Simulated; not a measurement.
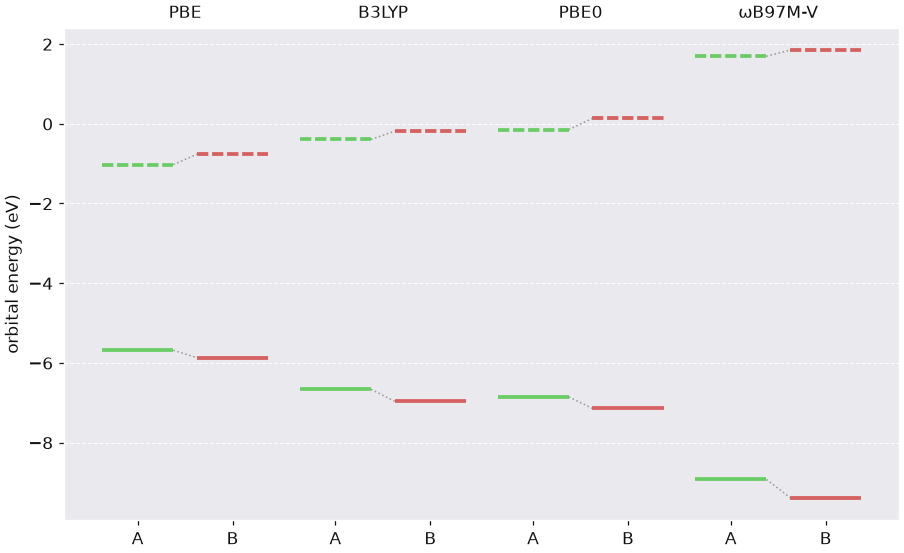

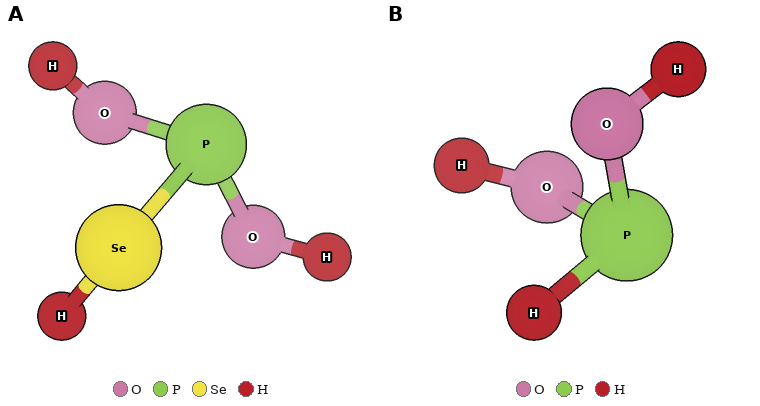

One change: A, PH₃SeO₂ (SMILES OP(O)[SeH], trivalent P–OH tautomer), becomes B, PH₃O₂ (SMILES OPO, trivalent P–OH tautomer). SeH on P is replaced by H. HOMO (solid) and LUMO (dashed) computed in def2-TZVPP at PBE0-D4/def2-TZVP geometries, both minima by their frequencies, gas phase. Empty levels above zero depend strongly on the basis.

What does the change do to HOMO and LUMO?

PBE: the HOMO falls by 0.19 eV, the LUMO rises by 0.26 eV, and the separation goes from 4.66 to 5.11 eV. B3LYP: the HOMO falls by 0.30 eV, the LUMO rises by 0.21 eV, and the separation goes from 6.27 to 6.78 eV. PBE0: the HOMO falls by 0.29 eV, the LUMO rises by 0.28 eV, and the separation goes from 6.71 to 7.28 eV. ωB97M-V: the HOMO falls by 0.46 eV, the LUMO rises by 0.16 eV, and the separation goes from 10.62 to 11.23 eV.

Do the functionals agree on the effect?

They agree on the direction for both levels; the HOMO shift lies between −0.46 and −0.19 eV and the LUMO shift between 0.16 and 0.28 eV, while the separations themselves differ by up to 6.1 eV between functionals.
